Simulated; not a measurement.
# Molecular dynamics of GeHClF$_{2}$ (part 1 of 2)

- system: GeHClF$_{2}$
- method: RKS PBE-D4/def2-SVP

It belongs to a series of runs on one base structure; here: dynamics from the start. Figures and captions count atoms from 1; the log counts them from 0 in places.

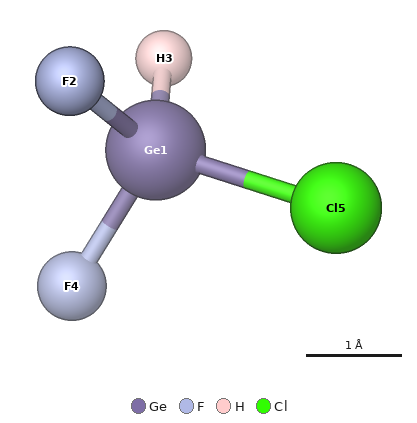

**Figure 1.** The input geometry (ball-and-stick view, seen at a tilt; atoms are numbered from 1 in the order of the input). Sticks mark near contacts.

**Input file**
```yaml
crystal:
  periodic: [false, false, false]
  atoms:
    - { symbol: Ge, position_ang: [0.034694, -0.044663, -0.039186] }
    - { symbol: F, position_ang: [-0.026118, -0.014144, 1.698701] }
    - { symbol: H, position_ang: [1.492796, 0.010303, -0.520835] }
    - { symbol: F, position_ang: [-0.826314, 1.372001, -0.565013] }
    - { symbol: Cl, position_ang: [-1.050358, -1.764097, -0.708566] }
basis:
  gaussian: { orbitals: def2-SVP }
hamiltonian:
  xc: pbe
  dispersion: d4
md:
  timestep: 0.25
  n_steps: 100
  ensemble: nve_milne
  temperature: 1000.0
  initial_velocities: maxwell_boltzmann
  seed: 597778
```

Command:
```bash
dft run input.yaml --threads 2 --pin off --max-ram 3072MiB --backend cpu --events-out ev --progress --plain --runs-dir out
```

**The program's output**
```
Engine: dft, aarch64-unknown-linux-gnu
Functional definition: PBE
  parameter kappa = 0.804
  parameter beta = 0.06672455060314922
  exchange = pbe_x(kappa = kappa, mu = beta*pi^2/3)
  correlation = pbe_c(beta = beta)
900 factors; their error is unknown
mean field evaluation 1: about -74456.0874 eV, gradient 5.0e1 eV
mean field evaluation 2: about -74436.3657 eV, gradient 1.2e2 eV
mean field evaluation 4: about -74459.7465 eV, gradient 4.9e0 eV
mean field evaluation 8: about -74459.7276 eV, gradient 7.8e-2 eV
mean field -74459.72761959 eV, -2736.3445194039 hartree, gradient 7.1e-5 eV, S^2 0.000000; 0 other end points of the search recorded, 0 dependent functions left out
the calculation of the forces begins
reference -74459.72764667 eV, -2736.3445203991 hartree; 34, 34 occupied and 49, 49 virtual orbitals, 900 factors
md step     0: t =     0.00 fs  T =  1000.0 K  F+E_penalty+E_count = -74459.82976256 eV  E_kin = 0.387780 eV  conserved = -74459.44198256 eV  (25 SCF iters)
these checks for a lower state are left out or cut short: starts, cluster_reference, orbital_swaps, neighbouring_geometries, increment
900 factors; their error is unknown
mean field evaluation 16: about -74459.7892 eV, gradient 3.1e-1 eV
mean field -74459.72719531 eV, -2736.3445038118 hartree, gradient 2.5e-5 eV, S^2 0.000000; 0 other end points of the search recorded, 0 dependent functions left out
the calculation of the forces begins
reference -74459.72722242 eV, -2736.3445048080 hartree; 34, 34 occupied and 49, 49 virtual orbitals, 900 factors
md step     1: t =     0.25 fs  T =   999.0 K  F+E_penalty+E_count = -74459.82937273 eV  E_kin = 0.387390 eV  conserved = -74459.44198290 eV  (27 SCF iters)
[... from here on the SCF iterations and repeated set-up lines of each step are left out, up to the last step ...]
md step     2: t =     0.50 fs  T =   996.6 K  F+E_penalty+E_count = -74459.82845144 eV  E_kin = 0.386469 eV  conserved = -74459.44198230 eV  (26 SCF iters)
md step     3: t =     0.75 fs  T =   992.9 K  F+E_penalty+E_count = -74459.82700059 eV  E_kin = 0.385018 eV  conserved = -74459.44198239 eV  (26 SCF iters)
md step     4: t =     1.00 fs  T =   987.8 K  F+E_penalty+E_count = -74459.82502745 eV  E_kin = 0.383045 eV  conserved = -74459.44198232 eV  (27 SCF iters)
md step     5: t =     1.25 fs  T =   981.4 K  F+E_penalty+E_count = -74459.82254436 eV  E_kin = 0.380562 eV  conserved = -74459.44198232 eV  (27 SCF iters)
md step     6: t =     1.50 fs  T =   973.7 K  F+E_penalty+E_count = -74459.81956856 eV  E_kin = 0.377586 eV  conserved = -74459.44198241 eV  (27 SCF iters)
md step     7: t =     1.75 fs  T =   964.8 K  F+E_penalty+E_count = -74459.81612165 eV  E_kin = 0.374139 eV  conserved = -74459.44198227 eV  (27 SCF iters)
md step     8: t =     2.00 fs  T =   954.8 K  F+E_penalty+E_count = -74459.81222932 eV  E_kin = 0.370247 eV  conserved = -74459.44198226 eV  (27 SCF iters)
md step     9: t =     2.25 fs  T =   943.7 K  F+E_penalty+E_count = -74459.80792039 eV  E_kin = 0.365938 eV  conserved = -74459.44198234 eV  (26 SCF iters)
md step    10: t =     2.50 fs  T =   931.6 K  F+E_penalty+E_count = -74459.80322644 eV  E_kin = 0.361244 eV  conserved = -74459.44198228 eV  (27 SCF iters)
md step    11: t =     2.75 fs  T =   918.6 K  F+E_penalty+E_count = -74459.79818163 eV  E_kin = 0.356199 eV  conserved = -74459.44198285 eV  (27 SCF iters)
md step    12: t =     3.00 fs  T =   904.7 K  F+E_penalty+E_count = -74459.79281939 eV  E_kin = 0.350837 eV  conserved = -74459.44198253 eV  (27 SCF iters)
md step    13: t =     3.25 fs  T =   890.2 K  F+E_penalty+E_count = -74459.78717663 eV  E_kin = 0.345194 eV  conserved = -74459.44198249 eV  (26 SCF iters)
md step    14: t =     3.50 fs  T =   875.0 K  F+E_penalty+E_count = -74459.78128863 eV  E_kin = 0.339306 eV  conserved = -74459.44198247 eV  (27 SCF iters)
md step    15: t =     3.75 fs  T =   859.3 K  F+E_penalty+E_count = -74459.77519061 eV  E_kin = 0.333208 eV  conserved = -74459.44198251 eV  (27 SCF iters)
md step    16: t =     4.00 fs  T =   843.1 K  F+E_penalty+E_count = -74459.76891665 eV  E_kin = 0.326934 eV  conserved = -74459.44198247 eV  (27 SCF iters)
md step    17: t =     4.25 fs  T =   826.5 K  F+E_penalty+E_count = -74459.76249947 eV  E_kin = 0.320517 eV  conserved = -74459.44198247 eV  (27 SCF iters)
md step    18: t =     4.50 fs  T =   809.7 K  F+E_penalty+E_count = -74459.75596979 eV  E_kin = 0.313987 eV  conserved = -74459.44198236 eV  (27 SCF iters)
md step    19: t =     4.75 fs  T =   792.7 K  F+E_penalty+E_count = -74459.74935655 eV  E_kin = 0.307374 eV  conserved = -74459.44198237 eV  (27 SCF iters)
md step    20: t =     5.00 fs  T =   775.4 K  F+E_penalty+E_count = -74459.74268596 eV  E_kin = 0.300704 eV  conserved = -74459.44198227 eV  (27 SCF iters)
md step    21: t =     5.25 fs  T =   758.2 K  F+E_penalty+E_count = -74459.73598224 eV  E_kin = 0.294000 eV  conserved = -74459.44198226 eV  (27 SCF iters)
md step    22: t =     5.50 fs  T =   740.8 K  F+E_penalty+E_count = -74459.72926691 eV  E_kin = 0.287285 eV  conserved = -74459.44198229 eV  (26 SCF iters)
md step    23: t =     5.75 fs  T =   723.5 K  F+E_penalty+E_count = -74459.72255928 eV  E_kin = 0.280577 eV  conserved = -74459.44198228 eV  (27 SCF iters)
md step    24: t =     6.00 fs  T =   706.3 K  F+E_penalty+E_count = -74459.71587652 eV  E_kin = 0.273894 eV  conserved = -74459.44198224 eV  (27 SCF iters)
md step    25: t =     6.25 fs  T =   689.2 K  F+E_penalty+E_count = -74459.70923392 eV  E_kin = 0.267252 eV  conserved = -74459.44198231 eV  (27 SCF iters)
md step    26: t =     6.50 fs  T =   672.2 K  F+E_penalty+E_count = -74459.70264503 eV  E_kin = 0.260663 eV  conserved = -74459.44198215 eV  (26 SCF iters)
md step    27: t =     6.75 fs  T =   655.4 K  F+E_penalty+E_count = -74459.69612271 eV  E_kin = 0.254141 eV  conserved = -74459.44198207 eV  (26 SCF iters)
md step    28: t =     7.00 fs  T =   638.8 K  F+E_penalty+E_count = -74459.68967871 eV  E_kin = 0.247697 eV  conserved = -74459.44198214 eV  (26 SCF iters)
md step    29: t =     7.25 fs  T =   622.4 K  F+E_penalty+E_count = -74459.68332462 eV  E_kin = 0.241342 eV  conserved = -74459.44198213 eV  (26 SCF iters)
md step    30: t =     7.50 fs  T =   606.2 K  F+E_penalty+E_count = -74459.67707239 eV  E_kin = 0.235090 eV  conserved = -74459.44198212 eV  (23 SCF iters)
md step    31: t =     7.75 fs  T =   590.4 K  F+E_penalty+E_count = -74459.67093497 eV  E_kin = 0.228952 eV  conserved = -74459.44198264 eV  (22 SCF iters)
md step    32: t =     8.00 fs  T =   574.9 K  F+E_penalty+E_count = -74459.66492542 eV  E_kin = 0.222943 eV  conserved = -74459.44198263 eV  (22 SCF iters)
md step    33: t =     8.25 fs  T =   559.8 K  F+E_penalty+E_count = -74459.65905968 eV  E_kin = 0.217077 eV  conserved = -74459.44198256 eV  (22 SCF iters)
md step    34: t =     8.50 fs  T =   545.1 K  F+E_penalty+E_count = -74459.65335526 eV  E_kin = 0.211373 eV  conserved = -74459.44198263 eV  (23 SCF iters)
md step    35: t =     8.75 fs  T =   530.8 K  F+E_penalty+E_count = -74459.64783220 eV  E_kin = 0.205849 eV  conserved = -74459.44198287 eV  (23 SCF iters)
md step    36: t =     9.00 fs  T =   517.1 K  F+E_penalty+E_count = -74459.64251218 eV  E_kin = 0.200529 eV  conserved = -74459.44198281 eV  (19 SCF iters)
md step    37: t =     9.25 fs  T =   504.0 K  F+E_penalty+E_count = -74459.63741998 eV  E_kin = 0.195437 eV  conserved = -74459.44198299 eV  (19 SCF iters)
md step    38: t =     9.50 fs  T =   491.5 K  F+E_penalty+E_count = -74459.63258239 eV  E_kin = 0.190599 eV  conserved = -74459.44198301 eV  (20 SCF iters)
md step    39: t =     9.75 fs  T =   479.8 K  F+E_penalty+E_count = -74459.62802809 eV  E_kin = 0.186045 eV  conserved = -74459.44198300 eV  (20 SCF iters)
md step    40: t =    10.00 fs  T =   468.8 K  F+E_penalty+E_count = -74459.62378724 eV  E_kin = 0.181804 eV  conserved = -74459.44198314 eV  (20 SCF iters)
md step    41: t =    10.25 fs  T =   458.8 K  F+E_penalty+E_count = -74459.61989071 eV  E_kin = 0.177908 eV  conserved = -74459.44198315 eV  (26 SCF iters)
md step    42: t =    10.50 fs  T =   449.7 K  F+E_penalty+E_count = -74459.61636942 eV  E_kin = 0.174386 eV  conserved = -74459.44198315 eV  (20 SCF iters)
md step    43: t =    10.75 fs  T =   441.7 K  F+E_penalty+E_count = -74459.61325340 eV  E_kin = 0.171270 eV  conserved = -74459.44198327 eV  (20 SCF iters)
md step    44: t =    11.00 fs  T =   434.8 K  F+E_penalty+E_count = -74459.61057079 eV  E_kin = 0.168588 eV  conserved = -74459.44198327 eV  (20 SCF iters)
md step    45: t =    11.25 fs  T =   429.0 K  F+E_penalty+E_count = -74459.60834684 eV  E_kin = 0.166364 eV  conserved = -74459.44198327 eV  (20 SCF iters)
md step    46: t =    11.50 fs  T =   424.5 K  F+E_penalty+E_count = -74459.60660290 eV  E_kin = 0.164620 eV  conserved = -74459.44198336 eV  (20 SCF iters)
md step    47: t =    11.75 fs  T =   421.3 K  F+E_penalty+E_count = -74459.60535547 eV  E_kin = 0.163372 eV  conserved = -74459.44198336 eV  (19 SCF iters)
md step    48: t =    12.00 fs  T =   419.4 K  F+E_penalty+E_count = -74459.60461537 eV  E_kin = 0.162632 eV  conserved = -74459.44198338 eV  (20 SCF iters)
md step    49: t =    12.25 fs  T =   418.8 K  F+E_penalty+E_count = -74459.60438703 eV  E_kin = 0.162404 eV  conserved = -74459.44198343 eV  (20 SCF iters)
md step    50: t =    12.50 fs  T =   419.5 K  F+E_penalty+E_count = -74459.60466803 eV  E_kin = 0.162685 eV  conserved = -74459.44198344 eV  (19 SCF iters)
md step    51: t =    12.75 fs  T =   421.5 K  F+E_penalty+E_count = -74459.60544882 eV  E_kin = 0.163465 eV  conserved = -74459.44198347 eV  (19 SCF iters)
md step    52: t =    13.00 fs  T =   424.8 K  F+E_penalty+E_count = -74459.60671274 eV  E_kin = 0.164729 eV  conserved = -74459.44198350 eV  (20 SCF iters)
md step    53: t =    13.25 fs  T =   429.2 K  F+E_penalty+E_count = -74459.60843624 eV  E_kin = 0.166453 eV  conserved = -74459.44198350 eV  (19 SCF iters)
md step    54: t =    13.50 fs  T =   434.8 K  F+E_penalty+E_count = -74459.61058936 eV  E_kin = 0.168606 eV  conserved = -74459.44198356 eV  (19 SCF iters)
md step    55: t =    13.75 fs  T =   441.4 K  F+E_penalty+E_count = -74459.61313649 eV  E_kin = 0.171153 eV  conserved = -74459.44198357 eV  (20 SCF iters)
md step    56: t =    14.00 fs  T =   448.8 K  F+E_penalty+E_count = -74459.61603718 eV  E_kin = 0.174054 eV  conserved = -74459.44198358 eV  (20 SCF iters)
md step    57: t =    14.25 fs  T =   457.1 K  F+E_penalty+E_count = -74459.61924727 eV  E_kin = 0.177264 eV  conserved = -74459.44198366 eV  (20 SCF iters)
md step    58: t =    14.50 fs  T =   466.1 K  F+E_penalty+E_count = -74459.62271999 eV  E_kin = 0.180736 eV  conserved = -74459.44198366 eV  (20 SCF iters)
md step    59: t =    14.75 fs  T =   475.6 K  F+E_penalty+E_count = -74459.62640712 eV  E_kin = 0.184423 eV  conserved = -74459.44198369 eV  (20 SCF iters)
md step    60: t =    15.00 fs  T =   485.5 K  F+E_penalty+E_count = -74459.63026020 eV  E_kin = 0.188276 eV  conserved = -74459.44198380 eV  (20 SCF iters)
md step    61: t =    15.25 fs  T =   495.8 K  F+E_penalty+E_count = -74459.63423161 eV  E_kin = 0.192248 eV  conserved = -74459.44198378 eV  (22 SCF iters)
md step    62: t =    15.50 fs  T =   506.2 K  F+E_penalty+E_count = -74459.63827559 eV  E_kin = 0.196292 eV  conserved = -74459.44198374 eV  (22 SCF iters)
md step    63: t =    15.75 fs  T =   516.7 K  F+E_penalty+E_count = -74459.64234910 eV  E_kin = 0.200365 eV  conserved = -74459.44198383 eV  (27 SCF iters)
md step    64: t =    16.00 fs  T =   527.2 K  F+E_penalty+E_count = -74459.64641254 eV  E_kin = 0.204429 eV  conserved = -74459.44198375 eV  (26 SCF iters)
md step    65: t =    16.25 fs  T =   537.5 K  F+E_penalty+E_count = -74459.65043028 eV  E_kin = 0.208447 eV  conserved = -74459.44198373 eV  (27 SCF iters)
md step    66: t =    16.50 fs  T =   547.7 K  F+E_penalty+E_count = -74459.65437099 eV  E_kin = 0.212387 eV  conserved = -74459.44198383 eV  (27 SCF iters)
md step    67: t =    16.75 fs  T =   557.6 K  F+E_penalty+E_count = -74459.65820780 eV  E_kin = 0.216224 eV  conserved = -74459.44198374 eV  (26 SCF iters)
md step    68: t =    17.00 fs  T =   567.2 K  F+E_penalty+E_count = -74459.66191789 eV  E_kin = 0.219935 eV  conserved = -74459.44198329 eV  (26 SCF iters)
md step    69: t =    17.25 fs  T =   576.4 K  F+E_penalty+E_count = -74459.66548401 eV  E_kin = 0.223501 eV  conserved = -74459.44198338 eV  (26 SCF iters)
md step    70: t =    17.50 fs  T =   585.1 K  F+E_penalty+E_count = -74459.66889158 eV  E_kin = 0.226908 eV  conserved = -74459.44198331 eV  (27 SCF iters)
md step    71: t =    17.75 fs  T =   593.5 K  F+E_penalty+E_count = -74459.67212998 eV  E_kin = 0.230147 eV  conserved = -74459.44198325 eV  (27 SCF iters)
md step    72: t =    18.00 fs  T =   601.4 K  F+E_penalty+E_count = -74459.67519187 eV  E_kin = 0.233209 eV  conserved = -74459.44198337 eV  (27 SCF iters)
md step    73: t =    18.25 fs  T =   608.8 K  F+E_penalty+E_count = -74459.67807213 eV  E_kin = 0.236089 eV  conserved = -74459.44198331 eV  (26 SCF iters)
md step    74: t =    18.50 fs  T =   615.8 K  F+E_penalty+E_count = -74459.68076774 eV  E_kin = 0.238784 eV  conserved = -74459.44198329 eV  (27 SCF iters)
md step    75: t =    18.75 fs  T =   622.2 K  F+E_penalty+E_count = -74459.68327711 eV  E_kin = 0.241294 eV  conserved = -74459.44198352 eV  (27 SCF iters)
md step    76: t =    19.00 fs  T =   628.2 K  F+E_penalty+E_count = -74459.68559889 eV  E_kin = 0.243615 eV  conserved = -74459.44198348 eV  (27 SCF iters)
md step    77: t =    19.25 fs  T =   633.7 K  F+E_penalty+E_count = -74459.68773238 eV  E_kin = 0.245749 eV  conserved = -74459.44198347 eV  (27 SCF iters)
md step    78: t =    19.50 fs  T =   638.7 K  F+E_penalty+E_count = -74459.68967635 eV  E_kin = 0.247693 eV  conserved = -74459.44198352 eV  (26 SCF iters)
md step    79: t =    19.75 fs  T =   643.3 K  F+E_penalty+E_count = -74459.69142877 eV  E_kin = 0.249445 eV  conserved = -74459.44198347 eV  (27 SCF iters)
md step    80: t =    20.00 fs  T =   647.3 K  F+E_penalty+E_count = -74459.69298645 eV  E_kin = 0.251003 eV  conserved = -74459.44198346 eV  (27 SCF iters)
md step    81: t =    20.25 fs  T =   650.8 K  F+E_penalty+E_count = -74459.69434468 eV  E_kin = 0.252361 eV  conserved = -74459.44198348 eV  (27 SCF iters)
md step    82: t =    20.50 fs  T =   653.8 K  F+E_penalty+E_count = -74459.69549710 eV  E_kin = 0.253514 eV  conserved = -74459.44198346 eV  (26 SCF iters)
md step    83: t =    20.75 fs  T =   656.2 K  F+E_penalty+E_count = -74459.69643551 eV  E_kin = 0.254452 eV  conserved = -74459.44198343 eV  (26 SCF iters)
md step    84: t =    21.00 fs  T =   658.0 K  F+E_penalty+E_count = -74459.69714996 eV  E_kin = 0.255167 eV  conserved = -74459.44198344 eV  (26 SCF iters)
md step    85: t =    21.25 fs  T =   659.3 K  F+E_penalty+E_count = -74459.69762870 eV  E_kin = 0.255645 eV  conserved = -74459.44198343 eV  (27 SCF iters)
md step    86: t =    21.50 fs  T =   659.8 K  F+E_penalty+E_count = -74459.69785844 eV  E_kin = 0.255875 eV  conserved = -74459.44198342 eV  (26 SCF iters)
md step    87: t =    21.75 fs  T =   659.8 K  F+E_penalty+E_count = -74459.69782462 eV  E_kin = 0.255841 eV  conserved = -74459.44198341 eV  (27 SCF iters)
md step    88: t =    22.00 fs  T =   659.0 K  F+E_penalty+E_count = -74459.69751171 eV  E_kin = 0.255528 eV  conserved = -74459.44198342 eV  (27 SCF iters)
md step    89: t =    22.25 fs  T =   657.4 K  F+E_penalty+E_count = -74459.69690316 eV  E_kin = 0.254920 eV  conserved = -74459.44198286 eV  (27 SCF iters)
md step    90: t =    22.50 fs  T =   655.0 K  F+E_penalty+E_count = -74459.69598442 eV  E_kin = 0.254001 eV  conserved = -74459.44198319 eV  (27 SCF iters)
md step    91: t =    22.75 fs  T =   651.8 K  F+E_penalty+E_count = -74459.69473821 eV  E_kin = 0.252755 eV  conserved = -74459.44198275 eV  (27 SCF iters)
```

Timing: the PBE-D4/def2-SVP dynamics run behind this (5 atoms in its input) took 97 s on 2 threads of Arm Neoverse V2, with a peak memory of 0.12 GiB. The host was shared with other jobs. The program was a development build.
